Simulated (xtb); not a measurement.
**C5H7N (SMILES Cn1cccc1): GFN-FF**

What is the energy change on altering one bond length of C5H7N at GFN-FF? 

The results are computed with xtb 6.7.1.

12 further runs of the same task are left out: 12 set aside as unsound or not needed.

### Step 1. The structure to begin with

The species is C5H7N (13 atoms), meant as a singlet with charge 0. As SMILES, `Cn1cccc1`. The coordinates come from a GFN2-xTB relaxation.

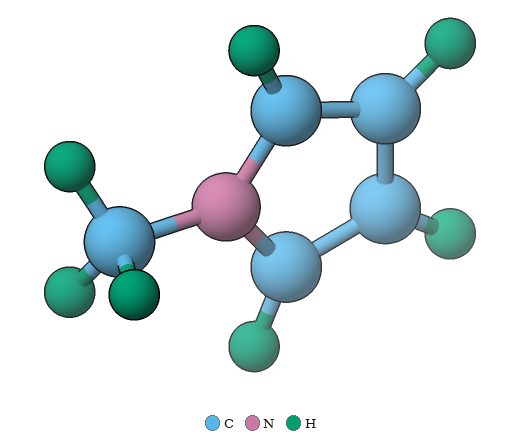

Viewed from a chosen angle; carbon blue, nitrogen pink, hydrogen teal.

### Step 2. Energy and forces at GFN-FF

The input, xtb.inp:

```
$chrg 0
$spin 0
$end
```

The input, start.xyz:

```xyz
13

C     -0.25954    -0.79057     1.66613
N     -0.08334    -0.18822     0.37649
C      0.42310    -0.80530    -0.72235
C      0.48518     0.10185    -1.74486
C      0.00025     1.32321    -1.24095
C     -0.33718     1.10988     0.06778
H      0.64314    -0.68640     2.27734
H     -0.47949    -1.85236     1.55222
H     -1.08807    -0.31234     2.18889
H      0.69609    -1.84253    -0.69817
H      0.83439    -0.08584    -2.74119
H     -0.09138     2.24597    -1.77944
H     -0.74313     1.78264     0.79810
```

Command:

```console
$ xtb start.xyz --grad -I xtb.inp --gfnff > out.txt
```

Standard output, cut to the lines that bear on the results:

```text
* xtb version 6.7.1
[...]
         ::                     SUMMARY                     ::
         :::::::::::::::::::::::::::::::::::::::::::::::::::::
         :: total energy              -2.416231003723 Eh    ::
         :: gradient norm              0.027206883996 Eh/a0 ::
         ::.................................................::
         :: bond energy               -2.578017960344 Eh    ::
         :: angle energy               0.010719087673 Eh    ::
         :: torsion energy             0.000318425928 Eh    ::
         :: repulsion energy           0.165439819126 Eh    ::
         :: electrostat energy        -0.009567979002 Eh    ::
         :: dispersion energy         -0.006463468631 Eh    ::
         :: HB energy                  0.000000000000 Eh    ::
         :: XB energy                  0.000000000000 Eh    ::
         :: bonded atm energy          0.001341071527 Eh    ::
         :: external energy            0.000000000000 Eh    ::
         :: add. restraining           0.000000000000 Eh    ::
         :: total charge               0.000000000000 e     ::
[...]
molecular dipole:
                 x           y           z       tot (Debye)
 q only:       -0.001      -0.029       0.070       0.193
           -------------------------------------------------
          | TOTAL ENERGY               -2.416231003723 Eh   |
          | GRADIENT NORM               0.027206883996 Eh/α |
           -------------------------------------------------
########################################################################
[WARNING] Runtime exception occurred
-1- gfnff_setup: Could not read topology file.
########################################################################
[...]
```

Standard error:

```text
normal termination of xtb
```

It took 0.062 s on 1 thread of AMD EPYC 7R43 (Zen 3), shared host.

### Step 3. The distorted shape at the same level

The input, input.inp:

```
$chrg 0
$spin 0
$end
```

The input, coord:

```
$coord angs
    -0.2265560    -0.6313440     1.6832120  C
    -0.0503560    -0.0289940     0.3935720  N
     0.4560840    -0.6460740    -0.7052680  C
     0.5181640     0.2610760    -1.7277780  C
     0.0332340     1.4824360    -1.2238680  C
    -0.3041960     1.2691060     0.0848620  C
     0.6761240    -0.5271740     2.2944220  H
    -0.4794900    -1.8523600     1.5522200  H
    -1.0550860    -0.1531140     2.2059720  H
     0.7290740    -1.6833040    -0.6810880  H
     0.8673740     0.0733860    -2.7241080  H
    -0.0583960     2.4051960    -1.7623580  H
    -0.7101460     1.9418660     0.8151820  H
$end
```

Command:

```console
$ xtb coord --gfnff -I input.inp --grad --parallel 1 > out.txt 2> xtb.err
```

Standard output, cut to the lines that bear on the results:

```text
* xtb version 6.7.1
[...]
         ::                     SUMMARY                     ::
         :::::::::::::::::::::::::::::::::::::::::::::::::::::
         :: total energy              -2.402751660355 Eh    ::
         :: gradient norm              0.122165687641 Eh/a0 ::
         ::.................................................::
         :: bond energy               -2.559093014031 Eh    ::
         :: angle energy               0.010717988132 Eh    ::
         :: torsion energy             0.000299469448 Eh    ::
         :: repulsion energy           0.159919677193 Eh    ::
         :: electrostat energy        -0.009471436247 Eh    ::
         :: dispersion energy         -0.006469886347 Eh    ::
         :: HB energy                  0.000000000000 Eh    ::
         :: XB energy                  0.000000000000 Eh    ::
         :: bonded atm energy          0.001345541498 Eh    ::
         :: external energy            0.000000000000 Eh    ::
         :: add. restraining           0.000000000000 Eh    ::
         :: total charge              -0.000000000000 e     ::
[...]
molecular dipole:
                 x           y           z       tot (Debye)
 q only:        0.000      -0.027       0.066       0.182
           -------------------------------------------------
          | TOTAL ENERGY               -2.402751660355 Eh   |
          | GRADIENT NORM               0.122165687641 Eh/α |
           -------------------------------------------------
########################################################################
[WARNING] Runtime exception occurred
-1- gfnff_setup: Could not read topology file.
########################################################################
[...]
```

Standard error:

```text
normal termination of xtb
```

Run time: 0.065 s. Hardware: 1 thread of AMD EPYC 7R43 (Zen 3), shared host.

### Step 4. Outcome

At GFN-FF:

```
                                                         quantity          value
                      first shape: steric energy (arbitrary zero)    -2.41623 Eh
                 first shape: dipole moment (from atomic charges)         0.19 D
                                   first shape: dispersion energy  -16.97 kJ/mol
                            first shape: largest force on an atom     0.811 eV/Å
                  distorted shape: steric energy (arbitrary zero)    -2.40275 Eh
             distorted shape: dipole moment (from atomic charges)         0.18 D
                               distorted shape: dispersion energy  -16.99 kJ/mol
                        distorted shape: largest force on an atom     4.429 eV/Å
energy change with the C1–H8 bond stretched from 1.090 to 1.254 Å       0.367 eV
```

With the C1–H8 bond stretched from 1.090 to 1.254 Å the energy rises by 0.37 eV (35.4 kJ/mol). The first shape isn't relaxed at this level, so the change isn't measured from a minimum. The largest force (first shape) is 0.81 eV/Å: the shape isn't a stationary point for this species at this level.
